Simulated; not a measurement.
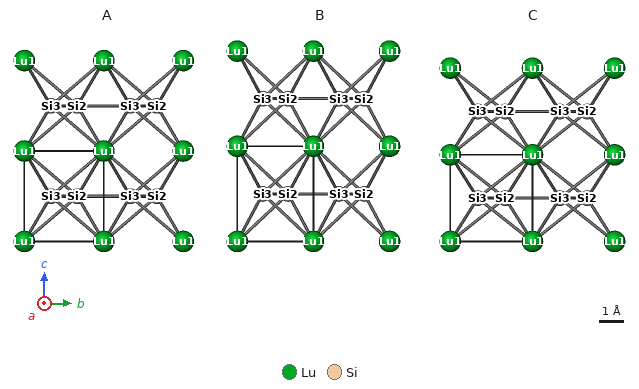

3 geometries from one relaxation of a crystal of LuSi₂ (a generated structure, set up in P6/mmm) (coarse preliminary run), in shuffled order. A ball-and-stick model of the cell of the calculation, repeated 1 × 2 × 2 with one cell outlined, seen along the a axis.

The calculation used DFT PBEsol, scalar-relativistic, plane waves, PAW. (plane-wave cutoff 420 eV; k-point mesh 6 × 6 × 6; occupations gaussian; smearing width 0.1 eV; no spin polarisation; cell and atoms relaxed; force threshold 0.05 eV/Å; at most 80 steps)

Question: Order the frames from highest to lowest energy.

Answer: B, A, C. They are steps 0, 1, 5, at +0.470 eV per cell of the calculation, +68.1 meV per cell of the calculation relative to the last. The atoms keep their places relative to the cell (all moves are under 0.005 Å). The volume changes by +6.0 %, with a = b 3.747 → 4.043 Å (+7.9 %), c 4.057 → 3.693 Å (−9.0 %). Some distances before and after: Si2–Si3 2.163 → 2.334 Å, Lu1–Si2 2.965 → 2.977 Å. The space group stays P6/mmm (No. 191). The energy falls by 0.470 eV per cell of the calculation in 4 accepted moves (5 points after the start). All forces vanish by symmetry, so only the cell relaxes. Pressure: 13.54 GPa at the start and 0.34 GPa at the end. The SCF was repeated once at an unchanged geometry on a basis and grid sized afresh for the cell, which shifted the energy by 3.8 meV per cell of the calculation at most. The run took 9.1 s on 2 threads of Arm Neoverse V1 (shared host), peak memory 0.35 GiB.
